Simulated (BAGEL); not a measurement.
# One shape, several levels: singlet C3H4NS+

Wanted: a comparison of 5 runs (HF/STO-3G, HF/3-21G, B3LYP/6-31G*, PBE0/6-31G*, RI-MP2/6-31G*) of singlet C3H4NS+. 

The results are computed with BAGEL 1.2.2.

2 further runs of the same task are left out: 2 that didn't finish.

### Step 1. The system as given

C3H4NS+: 9 atoms, total charge +1, spin state singlet. As SMILES of the parent species, `CC(=S)C=[N]`. Geometry: relaxed at GFN2-xTB. This is one conformer, not always the lowest. That shape belongs to the parent species and isn't relaxed for this state.

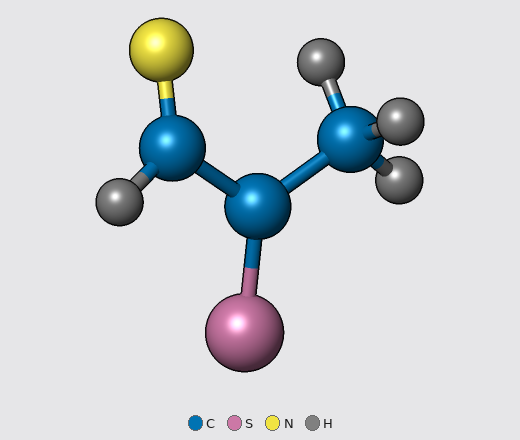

The structure, seen from a chosen angle (carbon blue, sulfur pink, nitrogen yellow, hydrogen grey).

### Step 2. A single-point energy at HF/STO-3G (density fitting with qzvpp-jkfit) (run 1)

File input.json:

```json
{ "bagel" : [

{
  "title" : "molecule",
  "basis" : "sto-3g",
  "df_basis" : "qzvpp-jkfit",
  "angstrom" : true,
  "geometry" : [
    { "atom" : "C", "xyz" : [   -0.165580,   -0.950500,   -0.613910 ] },
    { "atom" : "C", "xyz" : [    0.313290,   -0.094970,    0.495070 ] },
    { "atom" : "S", "xyz" : [    1.129740,   -0.645100,    1.777140 ] },
    { "atom" : "C", "xyz" : [   -0.042460,    1.357540,    0.379190 ] },
    { "atom" : "N", "xyz" : [   -0.961290,    1.762300,   -0.319980 ] },
    { "atom" : "H", "xyz" : [   -1.192040,   -0.675940,   -0.861590 ] },
    { "atom" : "H", "xyz" : [    0.434090,   -0.751400,   -1.504400 ] },
    { "atom" : "H", "xyz" : [   -0.089980,   -2.005010,   -0.362440 ] },
    { "atom" : "H", "xyz" : [    0.574230,    2.003090,    1.010920 ] }
  ]
},
{ "title" : "hf", "charge" : 1 },
{ "title" : "print", "file" : "orbitals.molden", "orbitals" : true }

]}
```

The run is started by

```sh
BAGEL_NUM_THREADS=1 BAGEL input.json > input.out
```

What it wrote:

```text
* using 1 threads per process

  ===============================================================
  ===============================================================

  *** Geometry ***

  { "atom" : "C", "xyz" : [     -0.312901,     -1.796185,     -1.160122 ] },
  { "atom" : "C", "xyz" : [      0.592032,     -0.179467,      0.935547 ] },
  { "atom" : "S", "xyz" : [      2.134899,     -1.219062,      3.358308 ] },
[... 5 lines of this table left out ...]
  { "atom" : "H", "xyz" : [      1.085137,      3.785292,      1.910362 ] },

  Number of auxiliary basis functions:      502

  Since a DF basis is specified, we compute 2- and 3-index integrals:
    o Being stored without compression. Storage requirement is 0.004 GB

  Number of basis functions:       33
  Number of electrons      :       45

    * METHOD: MOLECULE                             0.13

  *** RHF ***

  === Nuclear Repulsion ===
   192.1238200609

      * DIIS with orbital gradients will be used.

  === RHF iteration (sto-3g) ===
      0       -560.84801275          0.02680651           0.02
      1       -560.88023120          0.02499230           0.02
      2       -561.04566650          0.00372850           0.02
[... 24 lines of this table left out ...]
     27       -561.06639188          0.00000001           0.01
    * SCF iteration converged.

    * Permanent dipole moment:
           (    0.026550,    -1.293356,     0.004418) a.u.

    * METHOD: HF                                   0.46

    * METHOD: PRINT                                0.00

  ===============================================================
```

It took 0.98 s on 1 thread of Intel Xeon 6975P-C (Granite Rapids), shared host; peak memory 0.078 GiB.

### Step 3. The energy at HF/3-21G (density fitting with qzvpp-jkfit) (run 2)

File input.json:

```json
{ "bagel" : [

{
  "title" : "molecule",
  "basis" : "3-21g",
  "df_basis" : "qzvpp-jkfit",
  "angstrom" : true,
  "geometry" : [
    { "atom" : "C", "xyz" : [      -0.165580,      -0.950500,      -0.613910 ] },
    { "atom" : "C", "xyz" : [       0.313290,      -0.094970,       0.495070 ] },
    { "atom" : "S", "xyz" : [       1.129740,      -0.645100,       1.777140 ] },
    { "atom" : "C", "xyz" : [      -0.042460,       1.357540,       0.379190 ] },
    { "atom" : "N", "xyz" : [      -0.961290,       1.762300,      -0.319980 ] },
    { "atom" : "H", "xyz" : [      -1.192040,      -0.675940,      -0.861590 ] },
    { "atom" : "H", "xyz" : [       0.434090,      -0.751400,      -1.504400 ] },
    { "atom" : "H", "xyz" : [      -0.089980,      -2.005010,      -0.362440 ] },
    { "atom" : "H", "xyz" : [       0.574230,       2.003090,       1.010920 ] }
  ]
},

{ "title" : "hf", "charge" : 1 },

{ "title" : "print", "file" : "orbitals.molden", "orbitals" : true }

]}
```

The run is started by

```sh
BAGEL_NUM_THREADS=1 BAGEL input.json > input.out
```

What it wrote:

```text
* using 1 threads per process

  ===============================================================
  ===============================================================

  *** Geometry ***

  { "atom" : "C", "xyz" : [     -0.312901,     -1.796185,     -1.160122 ] },
  { "atom" : "C", "xyz" : [      0.592032,     -0.179467,      0.935547 ] },
  { "atom" : "S", "xyz" : [      2.134899,     -1.219062,      3.358308 ] },
[... 5 lines of this table left out ...]
  { "atom" : "H", "xyz" : [      1.085137,      3.785292,      1.910362 ] },

  Number of auxiliary basis functions:      502

  Since a DF basis is specified, we compute 2- and 3-index integrals:
    o Being stored without compression. Storage requirement is 0.013 GB

  Number of basis functions:       57
  Number of electrons      :       45

    * METHOD: MOLECULE                             0.20

  *** RHF ***

  === Nuclear Repulsion ===
   192.1238200609

      * DIIS with orbital gradients will be used.

  === RHF iteration (3-21g) ===
      0       -564.39178000          0.02060426           0.04
      1       -564.45013405          0.01945476           0.04
      2       -564.53350201          0.00291512           0.03
[... 26 lines of this table left out ...]
     29       -564.55250481          0.00000001           0.04
    * SCF iteration converged.

    * Permanent dipole moment:
           (    0.233694,    -1.349480,     0.445258) a.u.

    * METHOD: HF                                   1.08

    * METHOD: PRINT                                0.01

  ===============================================================
```

Run time: 1.7 s. Hardware: 1 thread of Intel Xeon 6975P-C (Granite Rapids), shared host; peak memory 0.09 GiB.

Runs 3 to 4 aren't shown in full; the table further down has their settings and results.

### Step 4. The energy at RI-MP2/6-31G(d) (density fitting with qzvpp-jkfit, spherical functions) (run 5)

File calc.json:

```json
{ "bagel": [

{
  "title": "molecule",
  "basis": "6-31gs.json",
  "df_basis": "qzvpp-jkfit",
  "angstrom": true,
  "geometry": [
    { "atom": "C", "xyz": [   -0.165580,   -0.950500,   -0.613910 ] },
    { "atom": "C", "xyz": [    0.313290,   -0.094970,    0.495070 ] },
    { "atom": "S", "xyz": [    1.129740,   -0.645100,    1.777140 ] },
    { "atom": "C", "xyz": [   -0.042460,    1.357540,    0.379190 ] },
    { "atom": "N", "xyz": [   -0.961290,    1.762300,   -0.319980 ] },
    { "atom": "H", "xyz": [   -1.192040,   -0.675940,   -0.861590 ] },
    { "atom": "H", "xyz": [    0.434090,   -0.751400,   -1.504400 ] },
    { "atom": "H", "xyz": [   -0.089980,   -2.005010,   -0.362440 ] },
    { "atom": "H", "xyz": [    0.574230,    2.003090,    1.010920 ] }
  ]
},
{
  "title": "hf",
  "charge": 1
},
{
  "title": "mp2",
  "charge": 1,
  "ncore": 9
}

]}
```

The basis set 6-31G* is read from a file made from the Basis Set Exchange's data (not shown).

The run is started by

```sh
BAGEL_NUM_THREADS=1 BAGEL calc.json > calc.out
```

What it wrote:

```text
* using 1 threads per process

  ===============================================================
  ===============================================================

  *** Geometry ***

  { "atom" : "C", "xyz" : [     -0.312901,     -1.796185,     -1.160122 ] },
  { "atom" : "C", "xyz" : [      0.592032,     -0.179467,      0.935547 ] },
  { "atom" : "S", "xyz" : [      2.134899,     -1.219062,      3.358308 ] },
[... 5 lines of this table left out ...]
  { "atom" : "H", "xyz" : [      1.085137,      3.785292,      1.910362 ] },

[... 23 lines left out ...]
    * SCF iteration converged.
[... 1 line left out ...]
    * Permanent dipole moment:
[... 2 lines left out ...]
    * METHOD: HF                                   1.40

  *** RHF ***

  === Nuclear Repulsion ===
   192.1238200609

      * DIIS with orbital gradients will be used.

  === RHF iteration (6-31gs.json) ===
      0       -567.45685935          0.00000001           0.05
    * SCF iteration converged.

    * Permanent dipole moment:
           (    0.267849,    -1.353369,     0.458243) a.u.

  === DF-MP2 calculation ===

    * freezing 9 orbitals
    * 3-index integral transformation done
    * assembly done

      MP2 correlation energy:   -0.6296418961      0.03

      MP2 total energy:       -568.0865012460

    * METHOD: MP2                                  0.15

  ===============================================================
```

Run time: 2.2 s. Hardware: 1 thread of Intel Xeon 6975P-C (Granite Rapids), shared host; peak memory 0.12 GiB.

### Step 5. All runs side by side

| run | level | frozen core orbitals | energy (Eh) | HOMO energy (eV) | LUMO energy (eV) | HOMO–LUMO gap (eV) | wall time |
| --- | --- | --- | --- | --- | --- | --- | --- |
| 1 | HF/STO-3G (density fitting with qzvpp-jkfit) | – | -561.066392 | -13.72 | -5.47 | 8.25 | 0.98 s |
| 2 | HF/3-21G (density fitting with qzvpp-jkfit) | – | -564.552505 | -15.75 | -7.52 | 8.24 | 1.7 s |
| 3 | B3LYP/6-31G* (density fitting with qzvpp-jkfit, spherical functions) | – | -569.229006 | -13.29 | -11.42 | 1.87 | 10 s |
| 4 | PBE0/6-31G* (density fitting with qzvpp-jkfit, spherical functions) | – | -568.863144 | -13.49 | -11.32 | 2.17 | 11 s |
| 5 | RI-MP2/6-31G* (density fitting with qzvpp-jkfit, spherical functions) | 9 | -568.086501 | – | – | – | 2.2 s |

### Step 6. Outcome

```
                                          quantity          value
                               run 5: total energy  -568.08650 Eh
run 5: correlation energy (9 core orbitals frozen)     -629.6 mEh
```

What this shows: Over runs 1, 2, 3, 4 the HOMO–LUMO gap runs from 1.87 eV (B3LYP/6-31G*) to 8.25 eV (HF/STO-3G). The two ends differ in method and basis. Totals of different functionals can't be ranked against each other. In run 1 the basis is minimal, so the values are rough. All runs together took 26 s, the longest 11 s.
